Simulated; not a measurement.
CH5AlOSi (SMILES C1[O][AlH][SiH2]1)

```xyz
9

C    -0.4945    0.8068   -0.5067
O     0.9049    0.8698   -0.8403
Al    1.6492   -0.4433   -0.0088
Si   -0.6455   -0.7219    0.6687
H    -1.0866    0.6950   -1.4211
H    -0.8008    1.7410   -0.0244
H     3.1917   -0.7906   -0.0645
H    -1.5097   -1.8142    0.1382
H    -1.1201   -0.3889    2.0418
```

Geometry: PBE0-D4/def2-TZVP.

Method: RKS PBE0-D4/def2-TZVPP.

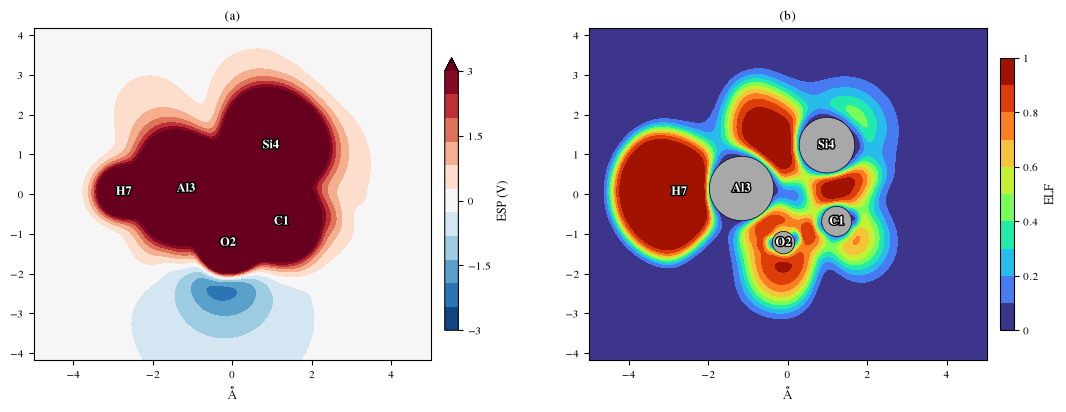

Figure 1. (a) electrostatic potential; (b) ELF on the plane of atoms C1, O2 and Al3. Grey discs cover the atomic cores in the ELF map.

### Read the bonding off the picture.

Atoms in the plane: C, O, Al, Si and H.
C–O (1.44 Å): the ELF peaks at about 0.85 between the atoms, as expected for a shared but strongly polarised pair.
Al–O (1.72 Å): the ELF peaks at about 0.90 in the valence shell of O, 0.6 Å from its nucleus, and is about 0.50 at the midpoint.
C–Si (1.93 Å): the ELF peaks at about 0.95 between the atoms; localised, covalent bonding.
Al–Si (2.41 Å): the ELF peaks at about 0.95 between the atoms; a covalent bond.
Al–H (1.58 Å): the ELF climbs to about 1 towards the hydrogen.
The ELF also peaks beside O2, away from the bonds: lone-pair regions.
In this plane, outside the dense part of the molecule, the potential is most negative (−2.1 V) near O2.

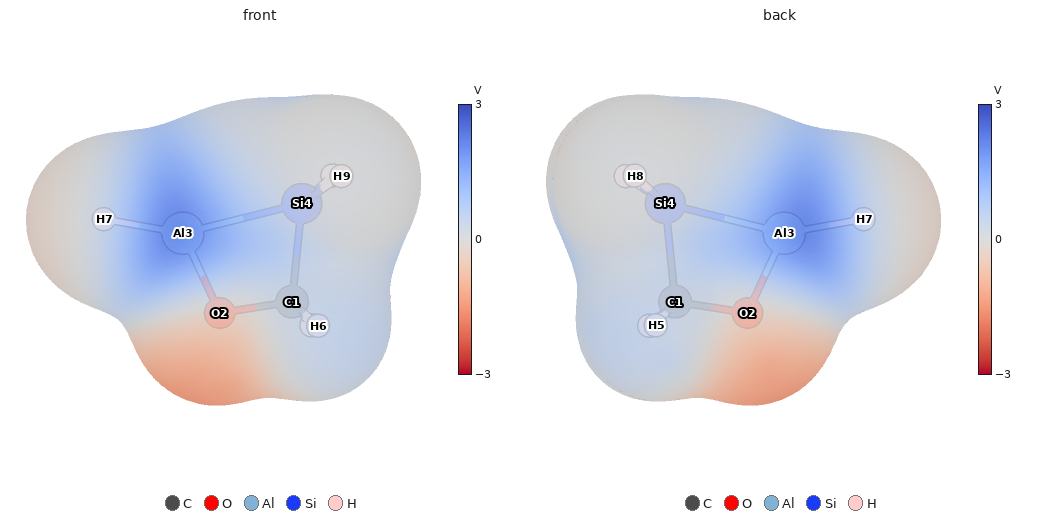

Figure 2. The molecular electrostatic potential painted on the density surface at 0.001 e/bohr³, seen from the front and from behind; the colour scale runs from red (negative) to blue (positive).

### Describe the electrostatic potential map.

The most negative region (about −1.4 V) lies over O2, the most positive (about +2.1 V) over Al3. O2 is a likely acceptor of a hydrogen bond.

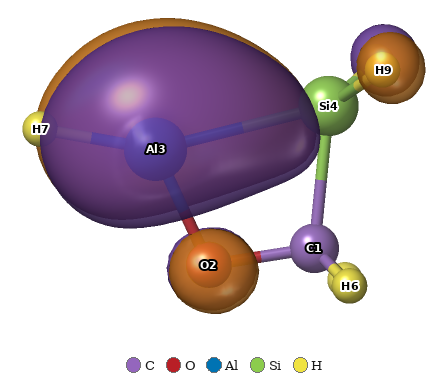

Figure 3. The LUMO at ±0.1 Å⁻³ᐟ² (orange and purple are the two phases), seen across its widest extent.

### Describe this orbital and give its energy.

It lies mainly on Al3 (about 65 %), Si4 (about 15 %) and O2 (about 5 %). Its energy is −1.51 eV.

Time and hardware: the PBE0-D4/def2-TZVPP single point behind this (9 atoms in its input) took 2 s of wall time on 2 threads of Intel Xeon 6975P-C. Launch command: `dft run in.yaml --threads 2 --pin off --events-out ev --progress --plain --max-ram 4352MiB`. The host was shared, so the time is rough. The program was a development build.
